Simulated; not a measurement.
Single-point calculation of ScAl

- system: ScAl (2 atoms in the cell)
- method: DFT, PBEsol, plane waves, PAW

The structure was made by a generator, so it may or may not be a known phase. The run did not end well.

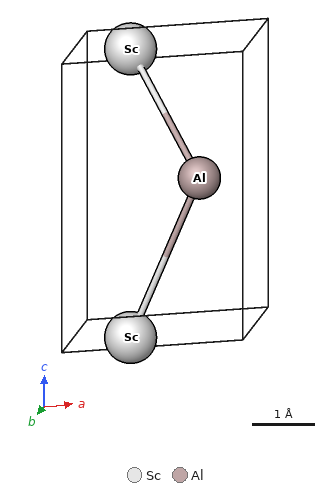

The structure (ball-and-stick view of the cell of the calculation, seen at an oblique angle). An atom can appear more than once, as a periodic image.

### Input
```yaml
crystal:
  lattice:
    - [3.1742787481, 0.0, 0.0]
    - [-1.587139374, 2.7490060345, 0.0]
    - [0.0, 0.0, 4.7419073287]
  atoms:
    - { symbol: Sc, position: [0.3333333333, 0.6666666667, 0.0] }
    - { symbol: Al, position: [0.6666666667, 0.3333333333, 0.5] }
  symmetry: { detect: false }
basis:
  ecutwfc: 420
kpoints:
  mp_grid: { grid: [24, 24, 12] }
hamiltonian:
  xc: pbesol
scf:
  occupations: { method: gaussian, width: 0.1 }
output:
  forces: true
  eigenvalues: true
  stress: true
```

Run as:
```bash
dft run input.yaml --threads 1 --pin off --max-ram 2560MiB --backend cpu --events-out ev --progress --plain --runs-dir out
```

### Log
```
Engine: dft, x86_64-unknown-linux-gnu
Pseudopotentials: kind: paw
Pseudopotential: Sc, paw, valence charge 11, recommended cutoff 420 eV (normal), Sc.paw
Pseudopotential: Al, paw, valence charge 3, recommended cutoff 420 eV (normal), Al.paw
Functional definition: PBEsol
  exchange = pbesol_x
  correlation = pbesol_c
Crystal: 2 atoms, lattice volume = 41.378 Å³
Basis set: ecut = 420 eV, 807 PW (Γ), exchange–correlation on 48×48×64 points (8 copies of the dense FFT grid, shifted against one another)
Bands: 11, of which v1, the nominal top of the filled ones, is band 7 counted from 1 (6 counted from 0)
Symmetry: 1 space group operations
k-points: 3460 of 6912 (time reversal used)
Non-local potential: Sc, projectors of the file, l = 0: 3, l = 1: 2, l = 2: 3, l = 3: 1
Non-local potential: Al, projectors of the file, l = 0: 2, l = 1: 2, l = 2: 1
PAW form: soft (Blöchl's): semilocal exchange-correlation on the pseudo side does not see the compensation charge
PAW frozen core: Sc, regenerated for the run's functional, and the local potential with it (the file was generated under x = pbe(κ = 0.804, μ = 0.2195149727645171), c = pbe(β = 0.06672455060314922))
PAW frozen core: Al, regenerated for the run's functional, and the local potential with it (the file was generated under x = pbe(κ = 0.804, μ = 0.2195149727645171), c = pbe(β = 0.06672455060314922))
PAW one-centre angular grid: Sc, 590 points (default); XC on 64 Gauss nodes
PAW one-centre angular grid: Al, 110 points (default); XC on 64 Gauss nodes
Initial density: superposition of atomic densities (neutral atoms: chi_scale 0, normalization atom), corrected by the library's trained network
Initial wavefunctions: pseudopotential atomic-orbital guess
Functional: x = pbesol(κ = 0.804, μ = 0.12345679012345678), c = pbesol(β = 0.046)
SCF iter   1: F=—  HF=-2636.302921 eV  |F-HF|=—  |Δ(HF+E_count)|=         —  Δρ=4.61e-3  dr2=1.45e-2  ethr=1.77e-3  ⟨swp⟩=4.9  Hψ=202802  notcnv=0
preconditioner: auto → none  [metal: Δε(μ)=0.006 eV  Ē_g=4.645 eV  σ=0.100 eV  W_gap=0.03  n_scr=2 (ndim 8)  ℏωp=14.1 eV  f_vac=0.000  D(μ)=2.51/eV (n_scr^D=22)  sad-step TF]
SCF iter   2: F=—  HF=-2636.300923 eV  |F-HF|=—  |Δ(HF+E_count)|=   2.00e-3  Δρ=2.78e-3  dr2=5.97e-3  ethr=1.04e-4  ⟨swp⟩=1.0  Hψ=65740  notcnv=0
SCF iter   3: F=—  HF=-2636.299791 eV  |F-HF|=—  |Δ(HF+E_count)|=   1.13e-3  Δρ=2.86e-4  dr2=1.10e-4  ethr=4.27e-5  ⟨swp⟩=2.1  Hψ=46332  notcnv=0
SCF iter   4: F=—  HF=-2636.299771 eV  |F-HF|=—  |Δ(HF+E_count)|=   2.00e-5  Δρ=8.03e-5  dr2=5.76e-6  ethr=7.84e-7  ⟨swp⟩=2.0  Hψ=47675  notcnv=0
SCF iter   5: F=—  HF=-2636.299727 eV  |F-HF|=—  |Δ(HF+E_count)|=   4.38e-5  Δρ=1.87e-5  dr2=2.20e-7  ethr=4.12e-8  ⟨swp⟩=1.8  Hψ=44594  notcnv=0
```

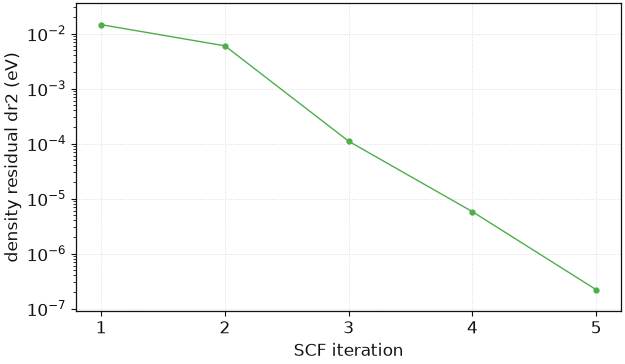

Convergence of the self-consistent field: density residual dr2 against the SCF iteration. The run ended after 5 iterations.

### Outcome

- outcome: stopped at the time limit
- space group (tolerance 0.01 Å): P-6m2 (187)
- hardware: 1 thread of AMD EPYC (Zen 3), 32 GiB of memory available, shared host
- wall time: 78 s
- peak memory: 2.1 GiB

### Diagnosis

Settings chosen away from the usual ones: crystal.symmetry set to {"detect": false}; hamiltonian.xc set to pbesol (from pbe). The run was cut off by its time limit, so the output is incomplete.
